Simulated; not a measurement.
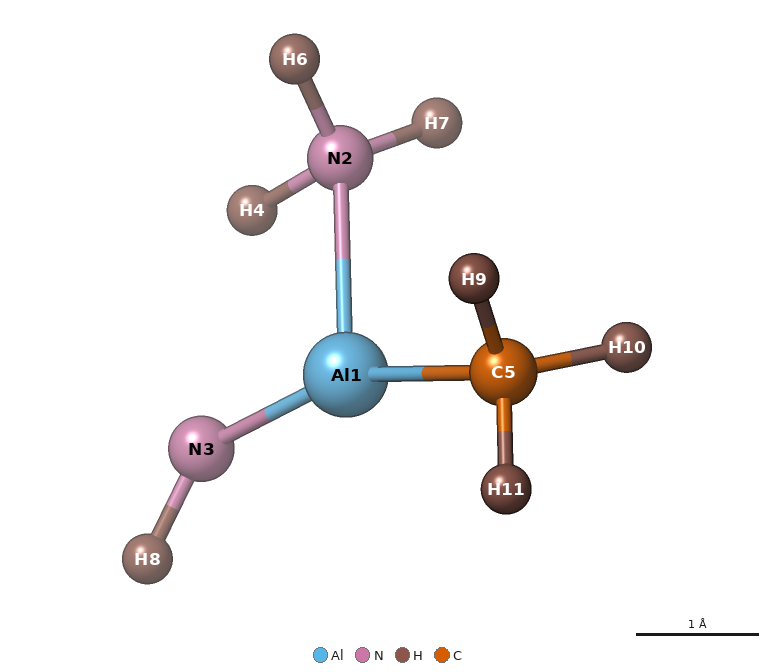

Orthographic view. Distant atoms are faded towards the background colour. Computed geometry: PBE0-D4/def2-TZVP optimisation.

Give the geometry as a Z-matrix, atoms in numerical order, with these reference atoms: 2 to 1; 3 to 1, 2; 4 to 2, 1, 3; 5 to 1, 3, 4; 6 to 2, 4, 3; 7 to 2, 6, 4; 8 to 3, 1, 5; 9 to 5, 1, 3; 10 to 5, 9, 1; 11 to 5, 9, 10.

```
Al 
N    1   2.023
N    1   1.693   2    90.4
H    2   1.036   1    86.0   3     0.0
C    1   1.954   3   158.3   4   180.0
H    2   1.013   4   110.2   3  -120.2
H    2   1.013   6   108.4   4   120.6
H    3   1.009   1   130.9   5     0.1
H    5   1.095   1   111.5   3  -120.2
H    5   1.095   9   107.2   1   122.4
H    5   1.093   9   107.6  10   115.5
```

Run time: the PBE0-D4/def2-TZVP run behind this (11 atoms in its input) took 65 s on 4 threads of Intel Xeon at 2.5 GHz. The host was shared with other jobs. The program was a development build.
